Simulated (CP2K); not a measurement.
**Al2H4S (SMILES [AlH2][S][AlH2]): AM1**

Aim: the vertical ionisation energy of Al2H4S at AM1, from 2 runs. 

The calculation is run with CP2K 2026.2.

3 further runs of the same task are left out: 2 that didn't finish, 1 set aside as unsound or not needed.

### 1 The molecule

Al2H4S has 7 atoms, charge 0, and is taken as a singlet. As SMILES, `[AlH2][S][AlH2]`. Geometry: a GFN2-xTB relaxation, a rough one for these elements and not checked as a minimum.

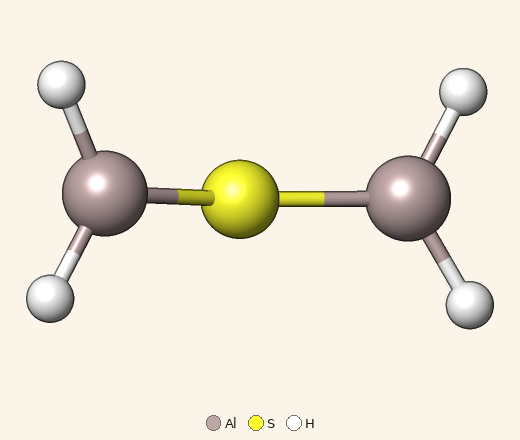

The structure, seen from a chosen angle (aluminium light grey, sulfur yellow, hydrogen white).

### 2 A single-point energy at AM1

gas.inp reads:

```
&FORCE_EVAL
  METHOD Quickstep
  &DFT
    CHARGE 0
    MULTIPLICITY 1
    &QS
      METHOD AM1
      EPS_DEFAULT 1.0E-10
      &SE
        &COULOMB
          CUTOFF [angstrom] 50
          RC_RANGE [angstrom] 0
        &END COULOMB
        &EXCHANGE
          CUTOFF [angstrom] 50
          RC_RANGE [angstrom] 0
        &END EXCHANGE
      &END SE
    &END QS
    ! cluster boundary conditions
    &POISSON
      PERIODIC NONE
      POISSON_SOLVER ANALYTIC
    &END POISSON
    ! SCF settings
    &SCF
      SCF_GUESS ATOMIC
      EPS_SCF 1.0E-07
      MAX_SCF 50
      &OT ON
        MINIMIZER DIIS
        PRECONDITIONER FULL_ALL
      &END OT
      &OUTER_SCF
        EPS_SCF 1.0E-07
        MAX_SCF 10
      &END OUTER_SCF
    &END SCF
    &PRINT
      &MOMENTS
        PERIODIC F
        REFERENCE COM
        MAX_MOMENT 1
      &END MOMENTS
      &MO_CUBES
        NLUMO 3
        NHOMO -1
        WRITE_CUBE F
      &END MO_CUBES
      &HIRSHFELD OFF
      &END HIRSHFELD
    &END PRINT
  &END DFT
  &SUBSYS
    ! vacuum box
    &CELL
      ABC [angstrom] 13.3 11.3 12.5
      PERIODIC NONE
    &END CELL
    &COORD
      Al    -1.772540     0.471020    -1.070640
      S     -0.235450    -0.294280     0.256850
      Al     1.764580    -0.480580     1.080010
      H     -2.061960    -0.246530    -2.396090
      H     -2.608350     1.687080    -0.648770
      H      2.261320     0.516790     2.135640
      H      2.652400    -1.653510     0.643000
    &END COORD
    &TOPOLOGY
      &CENTER_COORDINATES
      &END CENTER_COORDINATES
    &END TOPOLOGY
  &END SUBSYS
&END FORCE_EVAL

&GLOBAL
  PROJECT gas
  RUN_TYPE ENERGY
  PRINT_LEVEL MEDIUM
&END GLOBAL
```

Run with:

```console
$ OMP_NUM_THREADS=1 cp2k.psmp -i gas.inp > gas.out 2>&1
```

The program printed:

```text
CP2K| version string:                                       CP2K version 2026.2
[...]
 GLOBAL| Method name                                                        CP2K
[...]
 GLOBAL| Run type                                                         ENERGY
[...]
                             - Atoms:                                          7
[...]
                             - Spherical basis functions:                     16
[...]
 Number of electrons:                                                         16
[...]
     1 OT DIIS     0.15E+00    0.0     0.24028957       -10.7932989150 -1.08E+01
[...]
    14 OT DIIS     0.15E+00    0.0     0.00000007       -12.7579617684 -1.37E-11
  *** SCF run converged in    14 steps ***
  Core-core repulsion energy [eV]:                            469.22697582847843
  Core Hamiltonian energy [eV]:                              -529.85550592682944
  Two-electron integral energy [eV]:                         -573.06652961672864
  Electronic energy [eV]:                                    -816.38877073519382
  Total energy [eV]:                                         -347.16179490671533
  Atomic reference energy [eV]:                               348.97035755941977
  Heat of formation [kcal/mol]:                                41.70644886407044
[...]
 SE_DIPOLE| Moment [Debye]         -0.58454215      -0.75573324       0.62813174
 SE_DIPOLE| Derivative [a.u.]       0.00000000       0.00000000       0.00000000
 *** WARNING in qs_scf_post_se.F:140 :: Printing of MO cube files not ***
 *** implemented for Semi-Empirical method.                           ***
 ENERGY| Total FORCE_EVAL ( QS ) energy [hartree]            -12.757961768382110
[...]
```

It took 2.3 s on 1 thread of AMD EPYC 7R43 (Zen 3), shared host; peak memory 0.18 GiB.

### 3 The doublet cation, same level

mol.inp reads:

```
&GLOBAL
  PROJECT_NAME mol
  RUN_TYPE ENERGY
  PRINT_LEVEL MEDIUM
&END GLOBAL

&FORCE_EVAL
  METHOD Quickstep
  &DFT
    CHARGE 1
    MULTIPLICITY 2
    UKS T
    ! Quickstep
    &QS
      METHOD AM1
      EPS_DEFAULT 1.0E-10
      &SE
        &COULOMB
          CUTOFF [angstrom] 50
          RC_RANGE [angstrom] 0
        &END COULOMB
        &EXCHANGE
          CUTOFF [angstrom] 50
          RC_RANGE [angstrom] 0
        &END EXCHANGE
      &END SE
    &END QS
    &POISSON
      PERIODIC NONE
      POISSON_SOLVER ANALYTIC
    &END POISSON
    ! self-consistent field
    &SCF
      SCF_GUESS ATOMIC
      EPS_SCF 1.0E-07
      MAX_SCF 30
      &OT
        MINIMIZER CG
        PRECONDITIONER FULL_ALL
      &END OT
      &OUTER_SCF
        EPS_SCF 1.0E-07
        MAX_SCF 8
      &END OUTER_SCF
    &END SCF
    ! extra output
    &PRINT
      &MOMENTS
        PERIODIC F
        REFERENCE COM
        MAX_MOMENT 1
      &END MOMENTS
      &MO_CUBES
        NLUMO 3
        NHOMO -1
        WRITE_CUBE F
      &END MO_CUBES
      &HIRSHFELD OFF
      &END HIRSHFELD
    &END PRINT
  &END DFT
  &SUBSYS
    ! box in angstrom
    &CELL
      ABC 13.3 11.3 12.5
      PERIODIC NONE
    &END CELL
    &COORD
      Al    -1.772540     0.471020    -1.070640
      S     -0.235450    -0.294280     0.256850
      Al     1.764580    -0.480580     1.080010
      H     -2.061960    -0.246530    -2.396090
      H     -2.608350     1.687080    -0.648770
      H      2.261320     0.516790     2.135640
      H      2.652400    -1.653510     0.643000
    &END COORD
    &TOPOLOGY
      &CENTER_COORDINATES
      &END CENTER_COORDINATES
    &END TOPOLOGY
  &END SUBSYS
&END FORCE_EVAL
```

Run with:

```console
$ OMP_NUM_THREADS=1 cp2k.psmp mol.inp > mol.out
```

The program printed:

```text
CP2K| version string:                                       CP2K version 2026.2
[...]
 GLOBAL| Method name                                                        CP2K
[...]
 GLOBAL| Run type                                                         ENERGY
[...]
                             - Atoms:                                          7
[...]
                             - Spherical basis functions:                     16
[...]
 Number of electrons:                                                          8
[...]
     1 OT CG       0.15E+00    0.0     0.12958900       -10.4496531568 -1.04E+01
[...]
    11 OT CG       0.10E+01    0.0     0.00000009       -12.4464842127 -1.02E-11
  *** SCF run converged in    11 steps ***
  Core-core repulsion energy [eV]:                            469.22697582847843
  Core Hamiltonian energy [eV]:                              -495.67109213660189
  Two-electron integral energy [eV]:                         -624.48388653376719
  Electronic energy [eV]:                                    -807.91303540348554
  Total energy [eV]:                                         -338.68605957500711
  Atomic reference energy [eV]:                               348.97035755941977
  Heat of formation [kcal/mol]:                               237.16156437731775
[...]
 SE_DIPOLE| Moment [Debye]         -0.44572332      -0.54158805       0.49320695
 SE_DIPOLE| Derivative [a.u.]       0.00000000       0.00000000       0.00000000
 *** WARNING in qs_scf_post_se.F:140 :: Printing of MO cube files not ***
 *** implemented for Semi-Empirical method.                           ***
 ENERGY| Total FORCE_EVAL ( QS ) energy [hartree]            -12.446484212650738
[...]
```

Wall time 2.6 s (1 thread of AMD EPYC 7R43 (Zen 3), shared host); peak memory 0.18 GiB.

### 4 Outcome

At AM1:

| quantity | value |
| --- | --- |
| singlet Al2H4S: total energy | -12.75796 Eh |
| singlet Al2H4S: dipole moment | 1.14 D |
| singlet Al2H4S: heat of formation | 41.7 kcal/mol |
| doublet cation: total energy | -12.44648 Eh |
| doublet cation: heat of formation | 237.2 kcal/mol |
| vertical ionisation energy (to the doublet cation) | 8.476 eV |

**Reading.** Removing an electron at fixed nuclei costs 8.48 eV (195 kcal/mol).
